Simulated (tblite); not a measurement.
# C3H9B: frequency calculation

- system: C3H9B, SMILES BCCC
- method: GFN2-xTB harmonic vibrations, gas phase (tblite 0.8.0)

It belongs to a series of runs on one base structure; here: H on B replaced by nPr.

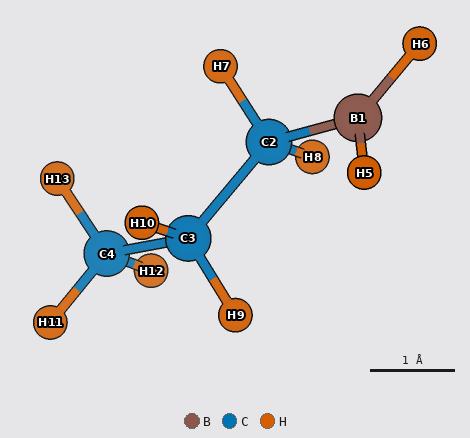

Figure 1. The structure as given in the input (ball-and-stick view, seen at a tilt; atoms are numbered from 1 in the order of the input).

### The input
```
{"job": {"kind": "ir", "xc": "GFN2-xTB", "basis": "xTB"}, "charge": 0, "multiplicity": 1}
B      1.999390     0.697165     0.524560
C      0.510176     0.658735     0.038178
C     -0.253867    -0.654316     0.224725
C     -1.684027    -0.561710    -0.295760
H      2.516720    -0.245555     0.984160
H      2.604264     1.692904     0.415457
H     -0.049089     1.462121     0.531212
H      0.486269     0.930104    -1.023971
H      0.269985    -1.456241    -0.299597
H     -0.273229    -0.912295     1.285548
H     -2.208031    -1.504855    -0.156090
H     -1.689683    -0.321109    -1.357386
H     -2.233266     0.215541     0.232642
```

The first line tells a small driver script what to run in tblite; the rest is the geometry in Å.

Machine: 1 CPU thread, shared host.

Run as:
```bash
OMP_NUM_THREADS=1 python <driver script> task.json out
```

### The program's output
```
mode    cm-1     km/mol
  1      82.4      0.57
  2     146.8      3.61
  3     233.7      0.29
  4     249.6      0.62
  5     411.4      0.22
  6     570.0      1.31
  7     780.2      6.22
  8     800.5     66.92
  9     867.7    123.35
 10     926.6      9.29
 11     996.4     26.13
 12    1000.7     31.45
 13    1086.5      2.54
 14    1136.5      5.04
 15    1197.4     64.82
 16    1220.1      0.44
 17    1270.7     19.63
 18    1275.8      1.16
 19    1355.6     18.13
 20    1416.8      1.37
 21    1449.3     16.65
 22    1499.2      0.04
 23    1507.6      2.59
 24    1508.8      1.26
 25    2636.0    104.36
 26    2668.1    143.78
 27    2914.1     27.11
 28    2944.1     28.57
 29    2973.2     48.02
 30    2986.8     38.28
 31    3022.3     65.60
 32    3025.7     61.22
 33    3032.8     37.15
```

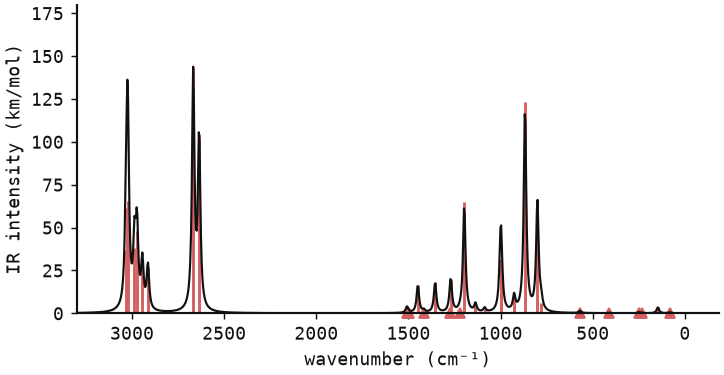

Figure 2. Harmonic infrared spectrum, unscaled: sticks (degenerate modes added up, dark ones marked on the axis) with a Lorentzian envelope of 16 cm⁻¹ full width, scaled to the tallest stick. 33 modes from 82 to 3033 cm⁻¹, none imaginary. The strongest line is at 2668 cm⁻¹ (144 km/mol).

### Summary

| quantity | value |
| --- | --- |
| outcome | converged |
| total energy | −332.7516 eV |
| zero-point energy | 70.3260 kcal/mol |
| peak memory | 0.18 GiB |

The GFN2-xTB harmonic vibrations run behind this (13 atoms in its input) took 0.33 s on one thread of Arm Neoverse N1. The machine was shared, so the time is rough.
